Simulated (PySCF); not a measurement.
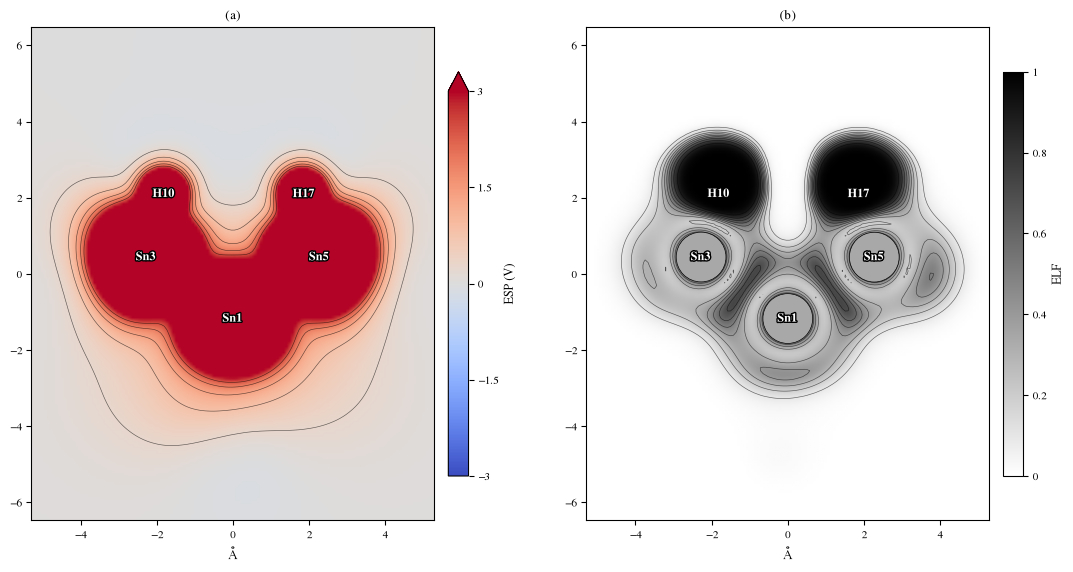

H$_{12}$Sn$_{5}$ (Sn(SnH3)4). (a) electrostatic potential; (b) ELF on the plane of atoms Sn1, Sn3 and H10. Grey discs cover the atomic cores in the ELF map.

Geometry: PBE0-D3(BJ)/def2-SVP; core potentials replace the inner electrons of Sn.

Level of theory: PySCF 2.14.0, PBE0/def2-SVPD, SCF density, gas phase, scalar-relativistic core potentials on the heavy atoms.

| atom | x (Å) | y (Å) | z (Å) |
| --- | --- | --- | --- |
| Sn | -0.0055 | -0.0059 | 0.0048 |
| Sn | 1.5374 | 1.2569 | -1.9451 |
| Sn | 1.5754 | -1.8026 | 1.4415 |
| Sn | -2.0995 | -1.3796 | -1.2277 |
| Sn | -1.0215 | 1.9216 | 1.7489 |
| H | 3.0277 | 0.4364 | -2.1697 |
| H | 0.6986 | 1.2766 | -3.4427 |
| H | 1.8704 | 2.8768 | -1.4871 |
| H | 3.1524 | -1.8937 | 0.7710 |
| H | 1.7091 | -1.3076 | 3.0793 |
| H | 0.8828 | -3.3727 | 1.4046 |
| H | -1.9558 | -3.0677 | -0.9569 |
| H | -2.0701 | -1.0982 | -2.9203 |
| H | -3.6102 | -0.8526 | -0.6109 |
| H | -2.7228 | 1.7578 | 1.9036 |
| H | -0.6792 | 3.4974 | 1.1619 |
| H | -0.3176 | 1.7563 | 3.3050 |

### Read the bonding off the picture.

The plane passes through Sn and H nuclei.
Sn–Sn (2.79 Å): the ELF peaks at about 0.70 between the atoms.
Sn–H (1.72 Å): the ELF climbs to about 1 towards the hydrogen.
The potential has no marked negative region in this plane.

The TDDFT PBE0/def2-SVPD run behind this (17 atoms in its input) took 4.2 min on one thread of AMD EPYC, with a peak memory of 1.5 GiB. The host was shared with other jobs, which can slow a run.
